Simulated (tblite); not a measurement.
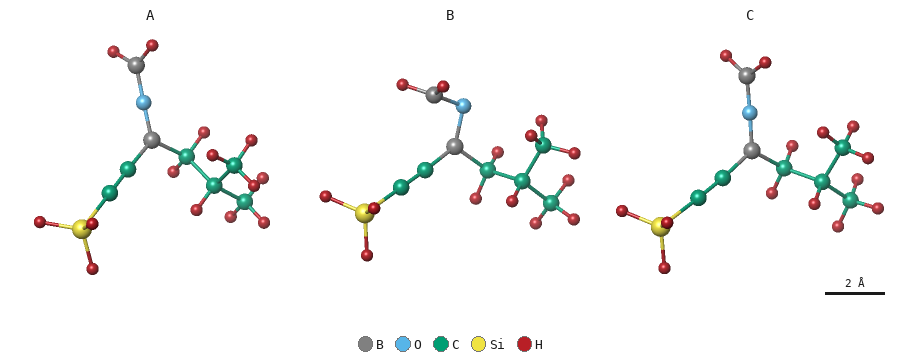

3 geometries from one relaxation of C6H14B2OSi, in shuffled order. The picture is a ball-and-stick view, seen at a tilt.

Computed with tblite, GFN2-xTB geometry optimisation, gas phase. 

Order the frames from highest to lowest energy.

B, C, A. They are steps 0, 78, 273, at +1.629 eV, +0.040 eV relative to the last. After 273 geometry steps the energy has fallen by 1.629 eV. The atom that moves furthest after the best rigid fit is an H atom (1.95 Å). Largest moves by element: H 1.95 Å, B 1.43 Å, C 0.96 Å, Si 0.84 Å, O 0.68 Å. Some distances before and after: B–O 1.470 → 1.294 Å, B–O 1.457 → 1.306 Å, C–H 1.127 → 1.089 Å, C–Si 1.823 → 1.847 Å. Among the angles between lasting bonds that change: B–O–B 106.1° → 179.0°, C–C–C 105.4° → 110.7°, C–C–H 113.5° → 108.3°. Among other motions, groups turn about C–C by about 25°. The run took 3 s on 1 thread of Arm Neoverse V1 (shared host).
